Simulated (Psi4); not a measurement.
**CH2BCl2F (SMILES FB(Cl)CCl) at r2SCAN/6-31G(d) (spherical functions)**

Aim: the energy change on altering one bond length of CH2BCl2F at r2SCAN/6-31G* (spherical functions), from 2 runs. The job is set up through a Python script.

Program for the calculation: Psi4 1.11.

### 1 The system as given

CH2BCl2F: 7 atoms, total charge 0, spin state singlet. SMILES: `FB(Cl)CCl`. Geometry: relaxed at PBE0-D4/def2-TZVP. This is one conformer, not always the lowest.

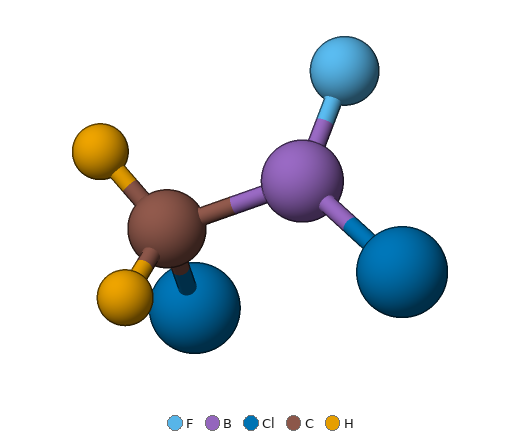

Viewed from a chosen angle; fluorine blue, boron purple, chlorine blue, carbon brown, hydrogen amber.

### 2 A single-point energy at r2SCAN/6-31G(d) (spherical functions)

Contents of ch2bcl2f.py:

```python
import psi4

psi4.set_memory(2200000000)
psi4.set_num_threads(1)
psi4.set_output_file('ch2bcl2f.out', False)

mol = psi4.geometry("""
0 1
F      1.449400    -0.768200     1.018700
B      0.354900    -0.746900     0.290100
Cl    -0.248500    -2.263700    -0.333500
C     -0.356700     0.616100    -0.021200
Cl     0.484700     1.203800    -1.493400
H     -0.209600     1.364300     0.756900
H     -1.413000     0.526600    -0.263300
units angstrom
symmetry c1
no_reorient
no_com
""")

psi4.set_options({
    'basis': '6-31G*',
    'puream': True,
    'e_convergence': 1e-09,
    'd_convergence': 1e-08,
    'scf_type': 'pk',
    'dft_radial_points': 99,
    'dft_spherical_points': 590,
})

e, wfn = psi4.energy("r2scan", molecule=mol, return_wfn=True)
psi4.oeprop(wfn, "MULLIKEN_CHARGES", "QUADRUPOLE", "DIPOLE", title="R2SCAN")
print(f'r2scan energy: {e:.10f} Eh')
```

On the command line:

```bash
$ python ch2bcl2f.py
```

ch2bcl2f.out:

```text
[...]
  Running in c1 symmetry.
[...]
  Nuclear repulsion =  251.699498113820738
[...]
  Multiplicity = 1
[...]
  Nalpha       = 28
  Nbeta        = 28
[...]
    Number of basis functions: 82
[...]
   @RKS iter   1: -1084.17582808528050   -1.20019e-01   6.65053e-03 ADIIS/DIIS
[...]
   @RKS iter  12: -1084.32061200029557   -1.36424e-12   2.84973e-09 DIIS
[...]
    Orbital Energies [Eh]
    ---------------------
    Doubly Occupied:
       1A   -101.200420     2A   -101.198652     3A    -24.534097
       4A    -10.102028     5A     -9.379230     6A     -9.374798
       7A     -7.122113     8A     -7.121306     9A     -7.117012
      10A     -7.114940    11A     -7.110252    12A     -7.109772
      13A     -6.746143    14A     -1.199840    15A     -0.838440
      16A     -0.814404    17A     -0.659927    18A     -0.531875
      19A     -0.468204    20A     -0.458065    21A     -0.443011
      22A     -0.420290    23A     -0.406283    24A     -0.356119
      25A     -0.329548    26A     -0.311136    27A     -0.284313
      28A     -0.275790
[...]
  @RKS Final Energy: -1084.32061200029557
   => Energetics <=
    Nuclear Repulsion Energy =            251.6994981138207379
    One-Electron Energy =               -1996.8014021748654159
    Two-Electron Energy =                 737.9388103158207741
    DFT Exchange-Correlation Energy =     -77.1575182550716079
    Empirical Dispersion Energy =           0.0000000000000000
    VV10 Nonlocal Energy =                  0.0000000000000000
    Total Energy =                      -1084.3206120002955686
[...]
 Multipole Moments:
 ------------------------------------------------------------------------------------
     Multipole            Electronic (a.u.)      Nuclear  (a.u.)        Total (a.u.)
 ------------------------------------------------------------------------------------
 L = 1.  Multiply by 2.5417464519 to convert [e a0] to [Debye]
 Dipole X            :        -28.9565431           28.4813852           -0.4751578
 Dipole Y            :         43.8760634          -43.6131782            0.2628851
 Dipole Z            :         38.4507657          -37.9307718            0.5199939
 Magnitude           :                                                    0.7518492
 L = 2.  Multiply by 1.3450342976 to convert [e a0^2] to [Debye ang]
 Quadrupole XX       :       -128.9647626           97.7907234          -31.1740392
 Quadrupole XY       :        -21.0119166           20.6669528           -0.3449638
[...]
  Mulliken Charges: (a.u.)
   Center  Symbol    Alpha    Beta     Spin     Total
       1     F     4.60609  4.60609  0.00000 -0.21218
       2     B     2.23878  2.23878  0.00000  0.52244
       3    CL     8.56458  8.56458  0.00000 -0.12915
       4     C     3.30948  3.30948  0.00000 -0.61897
       5    CL     8.52333  8.52333  0.00000 -0.04666
       6     H     0.38004  0.38004  0.00000  0.23991
       7     H     0.37770  0.37770  0.00000  0.24461
   Total alpha = 28.00000, Total beta = 28.00000, Total charge =  0.00000
```

The script printed:

```text
r2scan energy: -1084.3206120003 Eh
```

Wall time 63 s (1 thread of Intel Xeon Platinum 8259CL at 2.50GHz (Skylake/Cascade Lake), shared host); peak memory 1.2 GiB.

### 3 The distorted shape: energy and forces at r2SCAN/6-31G(d) (spherical functions)

Contents of calc.py:

```python
import psi4

psi4.set_memory('2200 MB')
psi4.set_num_threads(1)
psi4.set_output_file('ch2bcl2f.out', False)

molecule = psi4.geometry("""
F      1.766298    -0.741349     1.091332
B      0.671798    -0.720049     0.362732
Cl     0.068398    -2.236849    -0.260868
C     -0.039802     0.642951     0.051432
Cl     0.801598     1.230651    -1.420768
H      0.107298     1.391151     0.829532
H     -1.413000     0.526600    -0.263300
symmetry c1
""")

options = {'basis': '6-31G*', 'puream': True, 'e_convergence': 1e-09, 'd_convergence': 1e-08, 'scf_type': 'pk', 'dft_radial_points': 99, 'dft_spherical_points': 590}
psi4.set_options(options)

E = psi4.gradient('r2scan', molecule=molecule)
print('gradient / Eh bohr^-1')
print(E.np.round(6))
```

On the command line:

```bash
$ python calc.py
```

ch2bcl2f.out, cut to the lines that bear on the results:

```text
[...]
  Running in c1 symmetry.
[...]
  Nuclear repulsion =  250.303040810500875
[...]
  Multiplicity = 1
[...]
  Nalpha       = 28
  Nbeta        = 28
[...]
    Number of basis functions: 82
[...]
   @RKS iter   1: -1084.14380557153072   -1.87509e-01   6.40282e-03 DIIS/ADIIS
[...]
   @RKS iter  12: -1084.28431516570163   -5.22959e-12   4.20584e-09 DIIS
[...]
  @RKS Final Energy: -1084.28431516570163
   => Energetics <=
    Nuclear Repulsion Energy =            250.3030408105008746
    One-Electron Energy =               -1994.0027887149901744
    Two-Electron Energy =                 736.4763969401664099
    DFT Exchange-Correlation Energy =     -77.0609642013786527
    Empirical Dispersion Energy =           0.0000000000000000
    VV10 Nonlocal Energy =                  0.0000000000000000
    Total Energy =                      -1084.2843151657016278
[...]
 Multipole Moments:
 ------------------------------------------------------------------------------------
     Multipole            Electronic (a.u.)      Nuclear  (a.u.)        Total (a.u.)
 ------------------------------------------------------------------------------------
 L = 1.  Multiply by 2.5417464519 to convert [e a0] to [Debye]
 Dipole X            :          2.8018894           -3.1960254           -0.3941360
 Dipole Y            :         -3.0522825            3.3318541            0.2795716
 Dipole Z            :          0.3366890            0.1600446            0.4967336
 Magnitude           :                                                    0.6929991
[...]
  -Total Gradient:
     Atom            X                  Y                   Z
    ------   -----------------  -----------------  -----------------
       1       -0.005691425839    -0.001588631297    -0.003977831281
       2        0.007821491469     0.002176025801     0.002886742304
       3        0.000770874812     0.003302771049     0.001475338338
       4        0.078330440584     0.007662988711     0.019057689399
       5       -0.000756066162    -0.001512927183     0.002744958755
       6        0.005258359265    -0.003055227773    -0.000979626347
       7       -0.085505976637    -0.007340754516    -0.022631918735
[...]
```

The script printed:

```text
gradient / Eh bohr^-1
[[-0.005691 -0.001589 -0.003978]
 [ 0.007821  0.002176  0.002887]
 [ 0.000771  0.003303  0.001475]
 [ 0.07833   0.007663  0.019058]
 [-0.000756 -0.001513  0.002745]
 [ 0.005258 -0.003055 -0.00098 ]
 [-0.085506 -0.007341 -0.022632]]
```

It took 79 s on 1 thread of Intel Xeon Platinum 8259CL at 2.50GHz (Skylake/Cascade Lake), shared host; peak memory 1.2 GiB.

### 4 What came out

Level: r2SCAN/6-31G* (spherical functions).

| quantity | value |
| --- | --- |
| first shape: total energy | -1084.32061 Eh |
| first shape: dipole moment | 1.91 D |
| first shape: HOMO energy | -7.50 eV |
| first shape: LUMO energy | -1.89 eV |
| first shape: HOMO–LUMO gap | 5.61 eV |
| distorted shape: total energy | -1084.28432 Eh |
| distorted shape: dipole moment | 1.76 D |
| distorted shape: HOMO energy | -7.53 eV |
| distorted shape: LUMO energy | -1.91 eV |
| distorted shape: HOMO–LUMO gap | 5.61 eV |
| distorted shape: largest force on an atom | 4.564 eV/Å |
| energy change with the C4–H7 bond stretched from 1.087 to 1.414 Å | 0.988 eV |

With the C4–H7 bond stretched from 1.087 to 1.414 Å the energy rises by 0.99 eV (22.8 kcal/mol). The first shape isn't relaxed at this level, so the change isn't measured from a minimum.
